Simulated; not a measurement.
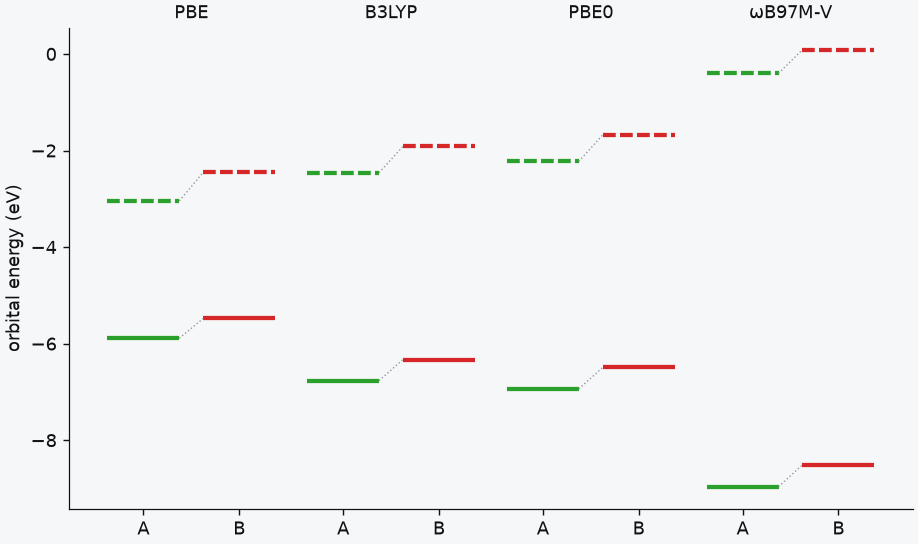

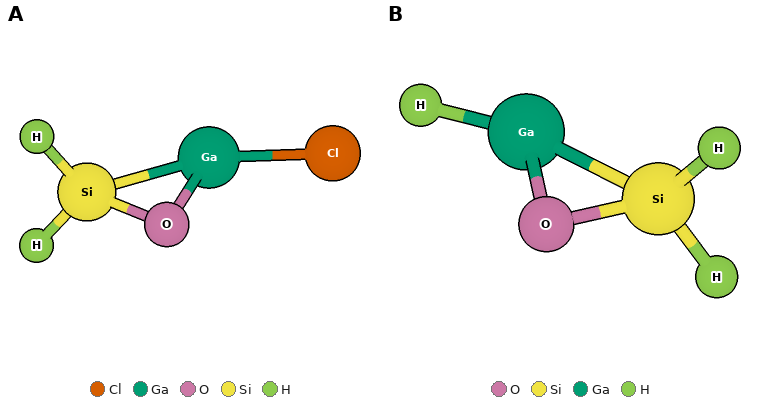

One change: A, GaSiH₂OCl (SMILES [Cl][Ga]1[O][SiH2]1), becomes B, GaSiH₃O (SMILES [O]1[SiH2][GaH]1). Cl on Ga is replaced by H. HOMO (solid) and LUMO (dashed) computed in def2-TZVPP at PBE0-D4/def2-TZVP geometries, both minima by their frequencies, gas phase. Empty levels above zero depend strongly on the basis.

**What does the change do to HOMO and LUMO?**

PBE: the HOMO rises by 0.41 eV, the LUMO rises by 0.59 eV, and the separation goes from 2.84 to 3.02 eV. B3LYP: the HOMO rises by 0.44 eV, the LUMO rises by 0.55 eV, and the separation goes from 4.31 to 4.42 eV. PBE0: the HOMO rises by 0.44 eV, the LUMO rises by 0.55 eV, and the separation goes from 4.71 to 4.82 eV. ωB97M-V: the HOMO rises by 0.45 eV, the LUMO rises by 0.49 eV, and the separation goes from 8.56 to 8.60 eV.

**Do the functionals agree on the effect?**

They agree on the direction for both levels; the HOMO shift lies between 0.41 and 0.45 eV and the LUMO shift between 0.49 and 0.59 eV, while the separations themselves differ by up to 5.7 eV between functionals.
